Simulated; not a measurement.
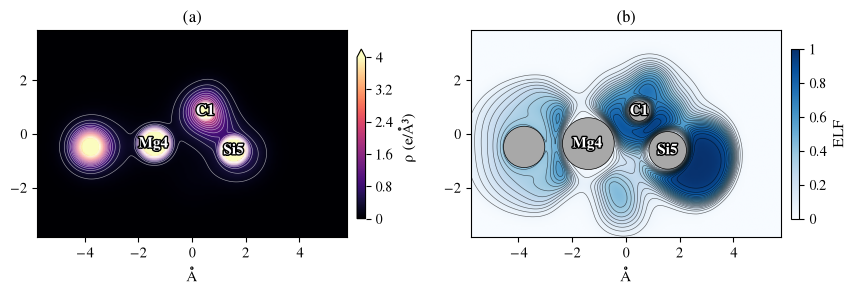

*CH$_{2}$AuBrMgSi. (a) electron density; (b) ELF on the plane of atoms Mg4, C1 and Si5. Grey discs cover the atomic cores in the ELF map.*

Geometry: BLYP-D3(BJ)/def2-SVP; core potentials replace the inner electrons of Au.

Computed with isolated molecule in a Gaussian basis; Kohn-Sham density functional theory, functional PBE0.

```xyz
7

C    -2.5035    0.1515    0.8928
Au    0.6378   -2.7075   -0.6815
Br    0.1624    1.8167    0.3230
Mg   -0.6241   -0.6922   -0.0102
Si   -2.3580    1.7137   -0.0089
H    -1.9748   -0.0743    1.8470
H    -3.4818   -0.3647    0.8441
```

> What does the map show?

The plane passes through C, Mg and Si nuclei. C–Si (1.81 Å): ρ is about 1 e/Å³ halfway; the ELF peaks at about 0.95 between the atoms: a covalent bond. C–Mg (2.25 Å): ρ at the midpoint is about 0.32 e/Å³; the ELF peaks at about 0.85 in the valence shell of C, 0.9 Å from its nucleus, and is about 0.60 at the midpoint. Mg–Si (2.97 Å): the density is about 0.22 e/Å³ at the midpoint; the ELF peaks at about 0.55 in the valence shell of Si, 1.1 Å from its nucleus, and is about 0.50 at the midpoint.

Time and hardware: the run behind this (7 atoms in its input) took 16 s of wall time on 2 threads of Arm Neoverse V1. The command was `dft run input.yaml --threads 2 --pin off --max-ram 4350MiB --events-out events.jsonl --progress --plain --runs-dir runs`. The host was shared, so the time is rough. The program was a development build.
